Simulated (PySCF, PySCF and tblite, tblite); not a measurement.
# C7H7NO: conformers and averaged spectra

Which conformers does C7H7NO (`N#C[C@@H]1CCC=CC1=O`) populate, and what do their averaged NMR parameters look like?

Computed with tblite 0.8.0 (tight binding) and PySCF 2.14.0 (DFT, with response routines of our own); each step states its level. Atoms count from 0 throughout.

### Step 1. The molecule as given

16 atoms, charge 0, multiplicity 1; geometry from: MMFF94s geometry.

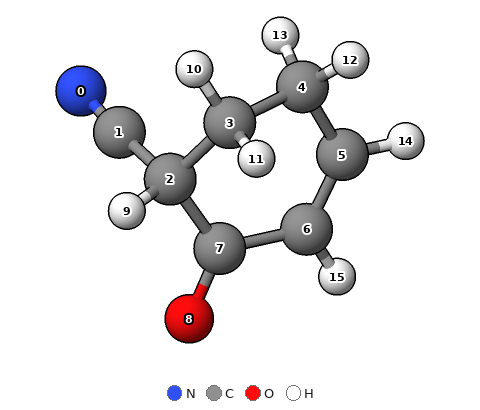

The starting geometry (nitrogen blue, carbon grey, oxygen red, hydrogen white), atoms numbered.

### Step 2. GFN2-xTB relaxation, conformer 1

The job: settings as JSON, then the geometry in Å.

```
{"job": {"xc": "GFN2-xTB", "basis": "xTB", "kind": "relax"}, "charge": 0, "multiplicity": 1}
N     -2.189300    -1.351100     1.743400
C     -1.732800    -0.931800     0.756400
C     -1.085900    -0.455900    -0.462900
C      0.298800    -1.044400    -0.671100
C      1.320200    -0.517900     0.349600
C      1.230500     0.971100     0.496300
C      0.183400     1.712200     0.118900
C     -1.022900     1.064700    -0.436100
O     -1.950700     1.764500    -0.830000
H     -1.712800    -0.741200    -1.324500
H      0.263700    -2.148600    -0.603600
H      0.644100    -0.807900    -1.673400
H      2.322100    -0.784300     0.010000
H      1.185000    -0.986500     1.319900
H      2.090400     1.478200     0.948800
H      0.148700     2.788000     0.246800
```

Started as:

```console
OMP_NUM_THREADS=1 python ens_run.py task.json out
```

This one command runs the whole study; its stages follow in the order run.

The program printed:

```text
step      E/eV     max force
  0    -693.25359    2.810
  1    -693.13714    8.424
  2    -693.33257    1.284
  3    -693.33888    1.556
  4    -693.35833    0.299
  5    -693.36586    0.277
  6    -693.37362    0.377
  7    -693.37652    0.184
  8    -693.37780    0.094
  9    -693.37891    0.128
 10    -693.38023    0.152
 11    -693.38100    0.092
 12    -693.38192    0.085
 13    -693.38306    0.151
 14    -693.38466    0.185
 15    -693.38637    0.154
 16    -693.38797    0.107
 17    -693.38945    0.107
 18    -693.39106    0.175
 19    -693.39282    0.176
 20    -693.39451    0.112
 21    -693.39595    0.090
 22    -693.39715    0.113
 23    -693.39812    0.099
 24    -693.39882    0.065
 25    -693.39932    0.071
 26    -693.39973    0.085
 27    -693.40011    0.075
 28    -693.40045    0.044
 29    -693.40074    0.040
 30    -693.40074    0.040
 31    -693.40086    0.075
 32    -693.40114    0.087
 33    -693.40124    0.069
 34    -693.40139    0.051
 35    -693.40173    0.045
 36    -693.40194    0.056
 37    -693.40210    0.041
 38    -693.40226    0.040
 39    -693.40252    0.052
 40    -693.40278    0.058
 41    -693.40296    0.040
 42    -693.40306    0.028
 43    -693.40316    0.037
 44    -693.40327    0.038
 45    -693.40337    0.028
 46    -693.40345    0.019
 47    -693.40351    0.021
 48    -693.40356    0.024
 49    -693.40361    0.019
 50    -693.40365    0.020
 51    -693.40370    0.018
 52    -693.40377    0.028
 53    -693.40388    0.036
 54    -693.40401    0.036
 55    -693.40416    0.029
 56    -693.40430    0.031
 57    -693.40446    0.047
 58    -693.40463    0.049
 59    -693.40477    0.030
 60    -693.40484    0.017
 61    -693.40487    0.014
 62    -693.40490    0.015
 63    -693.40492    0.016
 64    -693.40496    0.019
 65    -693.40499    0.022
 66    -693.40504    0.024
 67    -693.40508    0.022
 68    -693.40512    0.020
 69    -693.40515    0.018
 70    -693.40518    0.016
 71    -693.40521    0.013
 72    -693.40523    0.013
 73    -693.40525    0.015
 74    -693.40527    0.016
 75    -693.40528    0.012
 76    -693.40529    0.007
 77    -693.40530    0.007
 78    -693.40530    0.008
 79    -693.40531    0.009
 80    -693.40531    0.007
 81    -693.40532    0.005
 82    -693.40532    0.005
 83    -693.40532    0.005
 84    -693.40533    0.006
 85    -693.40533    0.005
 86    -693.40533    0.006
 87    -693.40534    0.005
 88    -693.40534    0.006
 89    -693.40534    0.006
 90    -693.40535    0.004
```

Relaxing gained 0.152 eV and moved the atoms by 0.14 Å on average (rms).

GFN2-xTB relaxation, conformer 2:

The job: settings as JSON, then the geometry in Å.

```
{"job": {"xc": "GFN2-xTB", "basis": "xTB", "kind": "relax"}, "charge": 0, "multiplicity": 1}
N      3.453200    -1.059700     0.401600
C      2.367600    -0.612400     0.464900
C      0.996500    -0.143900     0.590700
C      0.030400    -1.157400    -0.038400
C     -1.417700    -0.684800     0.024500
C     -1.559500     0.727100    -0.469400
C     -0.536900     1.598600    -0.550300
C      0.828200     1.218600    -0.075400
O      1.728600     2.038700    -0.182700
H      0.737100    -0.005000     1.652700
H      0.306900    -1.355700    -1.078300
H      0.107800    -2.131400     0.491100
H     -1.812200    -0.746400     1.049300
H     -2.026600    -1.343100    -0.609500
H     -2.550100     1.057200    -0.776200
H     -0.660700     2.608200    -0.905800
```

The program printed:

```text
step      E/eV     max force
  0    -693.14655    3.991
  1    -692.80409   13.674
  2    -693.26200    1.473
  3    -693.27483    1.127
  4    -693.29060    0.349
  5    -693.29852    0.402
  6    -693.30309    0.348
  7    -693.30520    0.147
  8    -693.30637    0.108
  9    -693.30781    0.126
 10    -693.30848    0.081
 11    -693.30890    0.049
 12    -693.30920    0.061
 13    -693.30957    0.082
 14    -693.30995    0.075
 15    -693.31028    0.047
 16    -693.31055    0.051
 17    -693.31081    0.048
 18    -693.31106    0.055
 19    -693.31131    0.049
 20    -693.31156    0.046
 21    -693.31182    0.051
 22    -693.31207    0.048
 23    -693.31231    0.037
 24    -693.31231    0.037
 25    -693.31243    0.034
 26    -693.31259    0.134
 27    -693.31263    0.155
 28    -693.31278    0.049
 29    -693.31287    0.030
 30    -693.31300    0.069
 31    -693.31309    0.049
 32    -693.31319    0.027
 33    -693.31329    0.035
 34    -693.31338    0.046
 35    -693.31347    0.034
 36    -693.31354    0.021
 37    -693.31361    0.025
 38    -693.31368    0.031
 39    -693.31375    0.025
 40    -693.31384    0.023
 41    -693.31392    0.022
 42    -693.31400    0.030
 43    -693.31408    0.025
 44    -693.31416    0.020
 45    -693.31424    0.024
 46    -693.31431    0.029
 47    -693.31435    0.022
 48    -693.31439    0.015
 49    -693.31441    0.013
 50    -693.31443    0.009
 51    -693.31443    0.008
 52    -693.31444    0.007
 53    -693.31445    0.008
 54    -693.31446    0.006
 55    -693.31446    0.004
 56    -693.31446    0.004
```

The energy fell by 0.168 eV, and the atoms moved 0.06 Å (root mean square).

### Step 3. Shieldings, conformer 1: PBE0/pcSseg-1

The job: settings as JSON, then the geometry in Å.

```
{"job": {"xc": "PBE0", "basis": "pcSseg-1", "kind": "nmr", "pop": true}, "charge": 0, "multiplicity": 1}
N     -1.939346    -1.163644     1.852438
C     -1.571659    -0.853426     0.815353
C     -1.080920    -0.457956    -0.482202
C      0.318468    -1.031373    -0.733712
C      1.284924    -0.545024     0.342989
C      1.178641     0.927442     0.546221
C      0.138814     1.657087     0.140318
C     -1.038647     1.078977    -0.507224
O     -1.928400     1.728186    -0.999585
H     -1.796368    -0.801824    -1.237565
H      0.277828    -2.122392    -0.744730
H      0.659252    -0.691245    -1.714692
H      2.311786    -0.809935     0.081051
H      1.058992    -1.036773     1.296373
H      2.005728     1.402352     1.056552
H      0.113309     2.728492     0.277005
```

The program printed:

```text
coarse grid: 14096 points
cycle   1  E = -400.1655313874  dE =  1.571e+00  |g| = 8.683e-01  |ddm| = 3.817e+00
cycle   2  E = -399.5558525871  dE =  6.097e-01  |g| = 1.950e+00  |ddm| = 2.955e+00
cycle   3  E = -400.3186419194  dE = -7.628e-01  |g| = 1.653e-01  |ddm| = 2.286e+00
cycle   4  E = -400.3242162095  dE = -5.574e-03  |g| = 7.784e-02  |ddm| = 2.082e-01
cycle   5  E = -400.3254870205  dE = -1.271e-03  |g| = 2.846e-02  |ddm| = 7.940e-02
cycle   6  E = -400.3256369542  dE = -1.499e-04  |g| = 9.355e-03  |ddm| = 2.529e-02
cycle   7  E = -400.3256538115  dE = -1.686e-05  |g| = 2.879e-03  |ddm| = 7.491e-03
cycle   8  E = -400.3256554975  dE = -1.686e-06  |g| = 1.019e-03  |ddm| = 3.957e-03
final grid: 138264 points
cycle   9  E = -400.3899272801  dE = -3.034e-05  |g| = 1.246e-02  |ddm| = 3.876e-02
cycle  10  E = -400.3898375696  dE =  8.971e-05  |g| = 2.492e-02  |ddm| = 3.099e-02
cycle  11  E = -400.3899582453  dE = -1.207e-04  |g| = 2.539e-03  |ddm| = 2.250e-02
cycle  12  E = -400.3899595213  dE = -1.276e-06  |g| = 5.933e-04  |ddm| = 2.232e-03
cycle  13  E = -400.3899595739  dE = -5.263e-08  |g| = 3.257e-04  |ddm| = 5.733e-04
cycle  14  E = -400.3899595961  dE = -2.219e-08  |g| = 6.122e-05  |ddm| = 2.696e-04
cycle  15  E = -400.3899595968  dE = -6.769e-10  |g| = 2.592e-05  |ddm| = 6.860e-05
converged SCF energy = -400.3899595968

GIAO shielding tensors (ppm)
atom      isotropic    diamagn.    paramagn.     s11        s22        s33       span
  0 N      -37.508     339.700    -377.208   -211.366   -196.500    295.343    506.708
  1 C       65.493     261.592    -196.099    -50.076    -44.556    291.111    341.187
  2 C      147.796     252.124    -104.328    138.700    146.212    158.477     19.776
  3 C      156.004     245.979     -89.975    144.572    161.021    162.419     17.848
  4 C      159.366     249.413     -90.047    144.663    164.272    169.163     24.499
  5 C       26.278     256.018    -229.740   -102.454     22.336    158.951    261.406
  6 C       52.133     254.845    -202.712    -46.667     60.641    142.425    189.093
  7 C       -5.945     247.308    -253.253    -99.126    -19.747    101.037    200.164
  8 O     -339.019     396.649    -735.668   -946.004   -390.591    319.539   1265.543
  9 H       28.530      29.801      -1.271     24.987     27.036     33.566      8.578
 10 H       29.442      29.542      -0.100     24.718     27.648     35.960     11.242
 11 H       29.616      30.203      -0.587     25.360     27.943     35.545     10.185
 12 H       29.359      29.237       0.122     24.813     27.355     35.909     11.097
 13 H       28.552      30.296      -1.744     24.973     27.290     33.393      8.420
 14 H       24.308      29.933      -5.625     22.370     22.928     27.626      5.256
 15 H       25.429      30.089      -4.660     23.576     24.565     28.145      4.568
```

Wall time 34 s (1 thread of Arm Neoverse V2, shared host); peak memory 0.85 GiB.

This run: HOMO -7.75 eV, LUMO -2.07 eV; dipole 4.99 D.

### Step 4. Shieldings, conformer 2: PBE0/pcSseg-1

The job: settings as JSON, then the geometry in Å.

```
{"job": {"xc": "PBE0", "basis": "pcSseg-1", "kind": "nmr", "pop": false}, "charge": 0, "multiplicity": 1}
N      3.398229    -1.028516     0.439426
C      2.334771    -0.617416     0.508203
C      0.971974    -0.143583     0.570629
C      0.027355    -1.165087    -0.074979
C     -1.414779    -0.682872     0.036740
C     -1.545786     0.712718    -0.470212
C     -0.519883     1.559697    -0.547011
C      0.834499     1.241624    -0.082016
O      1.751246     2.023066    -0.147036
H      0.708523    -0.009897     1.629926
H      0.294296    -1.277919    -1.128770
H      0.146949    -2.136863     0.408588
H     -1.739783    -0.707442     1.083539
H     -2.080152    -1.345308    -0.520592
H     -2.533113     1.026927    -0.780476
H     -0.641945     2.559814    -0.937372
```

The program printed:

```text
coarse grid: 14096 points
cycle   1  E = -400.1593271094  dE =  1.567e+00  |g| = 8.761e-01  |ddm| = 3.873e+00
cycle   2  E = -399.5218552419  dE =  6.375e-01  |g| = 1.978e+00  |ddm| = 3.137e+00
cycle   3  E = -400.3186141968  dE = -7.968e-01  |g| = 1.592e-01  |ddm| = 2.430e+00
cycle   4  E = -400.3236712953  dE = -5.057e-03  |g| = 7.867e-02  |ddm| = 1.975e-01
cycle   5  E = -400.3250070096  dE = -1.336e-03  |g| = 2.802e-02  |ddm| = 8.165e-02
cycle   6  E = -400.3251498063  dE = -1.428e-04  |g| = 9.609e-03  |ddm| = 2.572e-02
cycle   7  E = -400.3251676346  dE = -1.783e-05  |g| = 2.882e-03  |ddm| = 8.090e-03
cycle   8  E = -400.3251692828  dE = -1.648e-06  |g| = 1.036e-03  |ddm| = 4.033e-03
final grid: 138264 points
cycle   9  E = -400.3890289794  dE = -2.268e-05  |g| = 1.216e-02  |ddm| = 3.427e-02
cycle  10  E = -400.3889433700  dE =  8.561e-05  |g| = 2.436e-02  |ddm| = 2.982e-02
cycle  11  E = -400.3890583515  dE = -1.150e-04  |g| = 2.411e-03  |ddm| = 2.172e-02
cycle  12  E = -400.3890595361  dE = -1.185e-06  |g| = 5.336e-04  |ddm| = 2.274e-03
cycle  13  E = -400.3890595799  dE = -4.380e-08  |g| = 2.832e-04  |ddm| = 5.354e-04
cycle  14  E = -400.3890595964  dE = -1.651e-08  |g| = 6.750e-05  |ddm| = 2.472e-04
cycle  15  E = -400.3890595973  dE = -9.161e-10  |g| = 2.260e-05  |ddm| = 7.486e-05
converged SCF energy = -400.3890595973

GIAO shielding tensors (ppm)
atom      isotropic    diamagn.    paramagn.     s11        s22        s33       span
  0 N      -38.703     340.122    -378.825   -210.995   -197.432    292.318    503.312
  1 C       64.903     258.594    -193.691    -54.970    -43.622    293.303    348.272
  2 C      146.720     250.651    -103.931    135.041    143.872    161.248     26.207
  3 C      154.036     247.214     -93.178    137.814    156.560    167.734     29.920
  4 C      157.244     248.077     -90.834    145.395    158.295    168.041     22.646
  5 C       27.814     256.272    -228.457    -99.904     24.616    158.732    258.636
  6 C       50.359     253.243    -202.885    -48.443     58.845    140.673    189.116
  7 C       -5.631     246.638    -252.269    -99.094    -19.317    101.516    200.610
  8 O     -337.114     395.989    -733.103   -956.311   -401.280    346.250   1302.561
  9 H       28.645      29.216      -0.571     24.718     29.264     31.953      7.235
 10 H       29.539      30.668      -1.130     25.561     29.056     34.000      8.439
 11 H       29.386      30.012      -0.625     24.368     28.831     34.961     10.593
 12 H       29.256      29.310      -0.053     25.630     27.254     34.885      9.255
 13 H       29.312      29.086       0.226     24.796     27.376     35.766     10.969
 14 H       24.365      29.405      -5.040     22.171     23.324     27.599      5.427
 15 H       25.368      29.946      -4.578     23.670     24.377     28.056      4.386
```

Run time: 33 s. Hardware: 1 thread of Arm Neoverse V2, shared host; peak memory 0.9 GiB.

This run: HOMO -7.83 eV, LUMO -2.10 eV; dipole 6.90 D.

(Continued in part 2 of 2.)
